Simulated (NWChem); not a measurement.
# P$_{4}$: energy and gradient calculation

System: P$_{4}$, SMILES p12p3p1p23.
Method: r2SCAN/def2-SVPD, RKS (NWChem 7.3.0).

The geometry comes from this level: PBE0-D4/def2-TZVP.

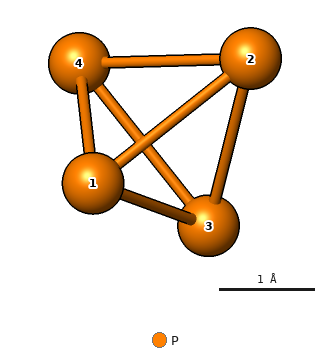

**Figure 1.** The structure (ball-and-stick view, seen at a tilt; atoms are numbered from 1 in the order of the input).

Input
```
start p4
title "P4 gradient"
memory 2200 mb
charge 0
geometry units au noautosym nocenter noautoz
P  -1.36967350 -0.18897261  2.11535942
P   2.44700636  0.20749193  0.59658654
P  -0.34959933 -2.06301401 -1.41691665
P  -0.72773353  2.04449469 -1.29484034
end
basis spherical bse
* library def2-SVPD
end
dft
xc r2scan
grid fine
convergence energy 1e-08
iterations 100
mulliken
noprint "final vectors analysis"
end
task dft gradient
```

Run on 1 thread of Intel Xeon (Emerald Rapids), 16 GiB of memory available, shared host.

Run as:
```bash
nwchem p4.nw > p4.out
```

What the program printed
```
Northwest Computational Chemistry Package (NWChem) 7.3.0
             --------------------------------------------------------

           Job information
           ---------------

    nwchem branch   = 7.3.0
    use scalapack   = T
    input           = p4.nw
    prefix          = p4.
    data base       = ./p4.db
    status          = startup
    nproc           =        1

           Memory information
           ------------------

    heap     =     72089594 doubles =      550.0 Mbytes
    stack    =     72089599 doubles =      550.0 Mbytes
    global   =    144179200 doubles =     1100.0 Mbytes (distinct from heap & stack)
    total    =    288358393 doubles =     2200.0 Mbytes
    verify   = yes
    hardfail = no

           Directory information
           ---------------------

  0 permanent = .
  0 scratch   = .

                                NWChem Input Module
                                -------------------

                                    P4 gradient
                                    -----------

                             Geometry "geometry" -> ""
                             -------------------------

 Output coordinates in a.u. (scale by  1.000000000 to convert to a.u.)

  No.       Tag          Charge          X              Y              Z
 ---- ---------------- ---------- -------------- -------------- --------------
    1 P                   15.0000    -1.36967350    -0.18897261     2.11535942
    2 P                   15.0000     2.44700636     0.20749193     0.59658654
    3 P                   15.0000    -0.34959933    -2.06301401    -1.41691665
    4 P                   15.0000    -0.72773353     2.04449469    -1.29484034

      Atomic Mass
      -----------

      P                 30.973760

 Effective nuclear repulsion energy (a.u.)     327.1324244194

            Nuclear Dipole moment (a.u.)
            ----------------------------
        X                 Y               Z
 ---------------- ---------------- ----------------
     0.0000000000     0.0000000000     0.0028345500

            XYZ format geometry
            -------------------
     4
 geometry
 P                    -0.72480005    -0.10000001     1.11940008
 P                     1.29490009     0.10980001     0.31570002
 P                    -0.18500001    -1.09170008    -0.74980005
 P                    -0.38510003     1.08190008    -0.68520005

 ==============================================================================
                                internuclear distances
 ------------------------------------------------------------------------------
       center one      |      center two      | atomic units |       a.u.
 ------------------------------------------------------------------------------
    2 P                |   1 P                |     4.12685  |     4.12685
    3 P                |   1 P                |     4.12669  |     4.12669
    3 P                |   2 P                |     4.12679  |     4.12679
    4 P                |   1 P                |     4.12673  |     4.12673
    4 P                |   2 P                |     4.12687  |     4.12687
    4 P                |   3 P                |     4.12668  |     4.12668
 ------------------------------------------------------------------------------
                         number of included internuclear distances:          6
 ==============================================================================

 ==============================================================================
                                 internuclear angles
 ------------------------------------------------------------------------------
        center 1       |       center 2       |       center 3       |  degrees
 ------------------------------------------------------------------------------
    1 P                |   3 P                |   2 P                |    60.00
    2 P                |   1 P                |   4 P                |    60.00
    1 P                |   3 P                |   4 P                |    60.00
    2 P                |   3 P                |   1 P                |    60.00
    2 P                |   1 P                |   4 P                |    60.00
    2 P                |   3 P                |   4 P                |    60.00
    1 P                |   3 P                |   2 P                |    60.00
    1 P                |   3 P                |   4 P                |    60.00
    2 P                |   3 P                |   4 P                |    60.00
    4 P                |   1 P                |   2 P                |    60.00
    4 P                |   3 P                |   1 P                |    60.00
    4 P                |   3 P                |   2 P                |    60.00
 ------------------------------------------------------------------------------
                            number of included internuclear angles:         12
 ==============================================================================

 Summary of "ao basis" -> "" (spherical)
 ------------------------------------------------------------------------------
       Tag                 Description            Shells   Functions and Types
 ---------------- ------------------------------  ------  ---------------------
 *                         def2-SVPD                  on all atoms

                                 NWChem DFT Module
                                 -----------------

                                    P4 gradient

                      Basis "ao basis" -> "ao basis" (spherical)
                      -----
  [basis functions not shown]

 Summary of "ao basis" -> "ao basis" (spherical)
 ------------------------------------------------------------------------------
       Tag                 Description            Shells   Functions and Types
 ---------------- ------------------------------  ------  ---------------------
 P                         def2-SVPD                10       24   5s3p2d

 Summary of "ao basis" -> "ao basis" (spherical)
 ------------------------------------------------------------------------------
       Tag                 Description            Shells   Functions and Types
 ---------------- ------------------------------  ------  ---------------------
 P                         def2-SVPD                10       24   5s3p2d

  Caching 1-el integrals
  itol2e modified to match energy
  convergence criterion.
  tol_rho modified to match energy
  convergence criterion.

            General Information
            -------------------
          SCF calculation type: DFT
          Wavefunction type:  closed shell.
          No. of atoms     :     4
          No. of electrons :    60
           Alpha electrons :    30
            Beta electrons :    30
          Charge           :     0
          Spin multiplicity:     1
          Use of symmetry is: off; symmetry adaption is: off
          Maximum number of iterations: 100
          AO basis - number of functions:    96
                     number of shells:    40
          Convergence on energy requested:  1.00D-08
          Convergence on density requested:  1.00D-05
          Convergence on gradient requested:  5.00D-04

              XC Information
              --------------
                      r^2SCAN Method XC Functional
               r^2SCAN metaGGA Exchange Functional  1.000
                     r^2SCAN Correlation Potential  1.000

             Grid Information
             ----------------
          Grid used for XC integration:  fine
          Radial quadrature: Mura-Knowles
          Angular quadrature: Lebedev.
          Tag              B.-S. Rad. Rad. Pts. Rad. Cut. Ang. Pts.
          ---              ---------- --------- --------- ---------
          P                   1.00      123          10.0       770
          Grid pruning is: on
          Number of quadrature shells:   492
          Spatial weights used:  Erf1

          Convergence Information
          -----------------------
          Convergence aids based upon iterative change in
          total energy or number of iterations.
          Levelshifting, if invoked, occurs when the
          HOMO/LUMO gap drops below (HL_TOL):  1.00D-02
          DIIS, if invoked, will attempt to extrapolate
          using up to (NFOCK): 10 stored Fock matrices.

                    Damping( 0%)  Levelshifting(0.5)       DIIS
                  --------------- ------------------- ---------------
          dE  on:    start            ASAP                start
          dE off:    2 iters        100 iters           100 iters

      Screening Tolerance Information
      -------------------------------
          Density screening/tol_rho:  1.00D-11
          AO Gaussian exp screening on grid/accAOfunc:  18
          CD Gaussian exp screening on grid/accCDfunc:  20
          XC Gaussian exp screening on grid/accXCfunc:  20
          Schwarz screening/accCoul:  1.00D-09

      Superposition of Atomic Density Guess
      -------------------------------------

 Sum of atomic energies:       -1362.15234366

      Non-variational initial energy
      ------------------------------

 Total energy =   -1363.697327
 1-e energy   =   -2538.735946
 2-e energy   =     847.906194
 HOMO         =      -0.267253
 LUMO         =       0.039732

   Time after variat. SCF:      0.3

     ---------------------------------------------
      Total Density - Mulliken Population Analysis
     ---------------------------------------------

    Atom       Charge   Shell Charges
 -----------   ------   -------------------------------------------------------
    1 P   15    15.00   2.00  1.99  1.20  0.70  0.03  5.93  1.26  1.75  0.10  0.03
    2 P   15    15.00   2.00  1.99  1.20  0.70  0.03  5.93  1.26  1.75  0.10  0.03
    3 P   15    15.00   2.00  1.99  1.20  0.70  0.03  5.93  1.26  1.75  0.10  0.03
    4 P   15    15.00   2.00  1.99  1.20  0.70  0.03  5.93  1.26  1.75  0.10  0.03
   Time prior to 1st pass:      0.3

 Grid_pts file          = ./p4.gridpts.0
 Record size in doubles =  12289        No. of grid_pts per rec  =   3070
 Max. records in memory =    137        Max. recs in file   = *********

           Memory utilization after 1st SCF pass:
           Heap Space remaining (MW):       36.85            36845794
          Stack Space remaining (MW):       72.09            72088940

   convergence    iter        energy       DeltaE   RMS-Dens  Diis-err    time
 ---------------- ----- ----------------- --------- --------- ---------  ------
 d= 0,ls=0.0,diis     1  -1364.9159919754 -1.69D+03  1.04D-02  3.17D-01     1.9
 d= 0,ls=0.0,diis     2  -1364.9155118850  4.80D-04  6.80D-03  2.16D-01     3.4
 d= 0,ls=0.0,diis     3  -1364.9498554971 -3.43D-02  1.61D-03  2.24D-02     5.0
 d= 0,ls=0.0,diis     4  -1364.9537126383 -3.86D-03  1.56D-04  2.03D-05     6.5
 d= 0,ls=0.0,diis     5  -1364.9537168586 -4.22D-06  2.26D-05  6.60D-07     8.1
 d= 0,ls=0.0,diis     6  -1364.9537169510 -9.24D-08  1.56D-06  3.59D-09     9.6
 d= 0,ls=0.0,diis     7  -1364.9537169503  6.98D-10  9.11D-07  7.07D-09    11.1

         Total DFT energy =    -1364.953716950312
      One electron energy =    -2539.170219983771
           Coulomb energy =      939.989279809087
    Exchange-Corr. energy =      -92.905201195009
 Nuclear repulsion energy =      327.132424419381

 Numeric. integr. density =       59.999999889266

     Total iterative time =     10.8s

     ---------------------------------------------
      Total Density - Mulliken Population Analysis
     ---------------------------------------------

    Atom       Charge   Shell Charges
 -----------   ------   -------------------------------------------------------
    1 P   15    15.00   2.00  1.99  1.23  0.71  0.01  5.92  1.39  1.60  0.14  0.01
    2 P   15    15.00   2.00  1.99  1.23  0.71  0.01  5.92  1.39  1.60  0.14  0.01
    3 P   15    15.00   2.00  1.99  1.23  0.71  0.01  5.92  1.39  1.60  0.14  0.01
    4 P   15    15.00   2.00  1.99  1.23  0.71  0.01  5.92  1.39  1.60  0.14  0.01

     -------------------------------------------
      Total Density - Lowdin Population Analysis
     -------------------------------------------

    Atom       Charge   Shell Charges
 -----------   ------   -------------------------------------------------------
    1 P   15    15.00   2.00  1.96  0.81  0.43  0.26  5.80  1.45  1.56  0.15  0.59
    2 P   15    15.00   2.00  1.96  0.81  0.43  0.26  5.80  1.45  1.56  0.15  0.59
    3 P   15    15.00   2.00  1.96  0.81  0.43  0.26  5.80  1.45  1.56  0.15  0.59
    4 P   15    15.00   2.00  1.96  0.81  0.43  0.26  5.80  1.45  1.56  0.15  0.59

 center of mass
 --------------
 x =   0.00000000 y =   0.00000000 z =   0.00004724

 moments of inertia (a.u.)
 ------------------
         527.473040215351           0.001677961380          -0.004681994846
           0.001677961380         527.501304188431           0.004131827241
          -0.004681994846           0.004131827241         527.495841208137

     Multipole analysis of the density
     ---------------------------------

     L   x y z        total         alpha         beta         nuclear
     -   - - -        -----         -----         ----         -------
     0   0 0 0     -0.000000    -30.000000    -30.000000     60.000000

     1   1 0 0      0.000015      0.000008      0.000008      0.000000
     1   0 1 0      0.000007      0.000004      0.000004      0.000000
     1   0 0 1      0.000006     -0.001414     -0.001414      0.002835

     2   2 0 0    -38.011143    -82.873032    -82.873032    127.734921
     2   1 1 0     -0.000053      0.000380      0.000380     -0.000813
     2   1 0 1      0.000118     -0.001075     -0.001075      0.002267
     2   0 2 0    -38.011848    -82.866540    -82.866540    127.721233
     2   0 1 1     -0.000098      0.000952      0.000952     -0.002001
     2   0 0 2    -38.011710    -82.867794    -82.867794    127.723879

            General Information
            -------------------
          SCF calculation type: DFT
          Wavefunction type:  closed shell.
          No. of atoms     :     4
          No. of electrons :    60
           Alpha electrons :    30
            Beta electrons :    30
          Charge           :     0
          Spin multiplicity:     1
          Use of symmetry is: off; symmetry adaption is: off
          Maximum number of iterations: 100
          AO basis - number of functions:    96
                     number of shells:    40
          Convergence on energy requested:  1.00D-08
          Convergence on density requested:  1.00D-05
          Convergence on gradient requested:  5.00D-04

              XC Information
              --------------
                      r^2SCAN Method XC Functional
               r^2SCAN metaGGA Exchange Functional  1.000
                     r^2SCAN Correlation Potential  1.000

             Grid Information
             ----------------
          Grid used for XC integration:  fine
          Radial quadrature: Mura-Knowles
          Angular quadrature: Lebedev.
          Tag              B.-S. Rad. Rad. Pts. Rad. Cut. Ang. Pts.
          ---              ---------- --------- --------- ---------
          P                   1.00      123          10.0       770
          Grid pruning is: on
          Number of quadrature shells:   492
          Spatial weights used:  Erf1

          Convergence Information
          -----------------------
          Convergence aids based upon iterative change in
          total energy or number of iterations.
          Levelshifting, if invoked, occurs when the
          HOMO/LUMO gap drops below (HL_TOL):  1.00D-02
          DIIS, if invoked, will attempt to extrapolate
          using up to (NFOCK): 10 stored Fock matrices.

                    Damping( 0%)  Levelshifting(0.5)       DIIS
                  --------------- ------------------- ---------------
          dE  on:    start            ASAP                start
          dE off:    2 iters        100 iters           100 iters

      Screening Tolerance Information
      -------------------------------
          Density screening/tol_rho:  1.00D-11
          AO Gaussian exp screening on grid/accAOfunc:  18
          CD Gaussian exp screening on grid/accCDfunc:  20
          XC Gaussian exp screening on grid/accXCfunc:  20
          Schwarz screening/accCoul:  1.00D-09

                            NWChem DFT Gradient Module
                            --------------------------

                                    P4 gradient

  charge          =   0.00
  wavefunction    = closed shell

                         DFT ENERGY GRADIENTS

    atom               coordinates                        gradient
                 x          y          z           x          y          z
   1 P      -1.369674  -0.188973   2.115359    0.008834   0.001216  -0.013666
   2 P       2.447006   0.207492   0.596587   -0.015770  -0.001344  -0.003847
   3 P      -0.349599  -2.063014  -1.416917    0.002250   0.013335   0.009156
   4 P      -0.727734   2.044495  -1.294840    0.004685  -0.013207   0.008356

                 ----------------------------------------
                 |  Time  |  1-e(secs)   |  2-e(secs)   |
                 ----------------------------------------
                 |  CPU   |       0.01   |       2.12   |
                 ----------------------------------------
                 |  WALL  |       0.01   |       2.12   |
                 ----------------------------------------

 Task  times  cpu:       15.8s     wall:       15.8s
 Total times  cpu:       15.8s     wall:       15.8s
```

Summary

```tsv
quantity	value
outcome	converged
total energy	−1364.953717 hartree
basis functions	96
largest force	0.840 eV/Å
dipole moment	0.00 D
wall time	17 s
peak memory	0.12 GiB
```
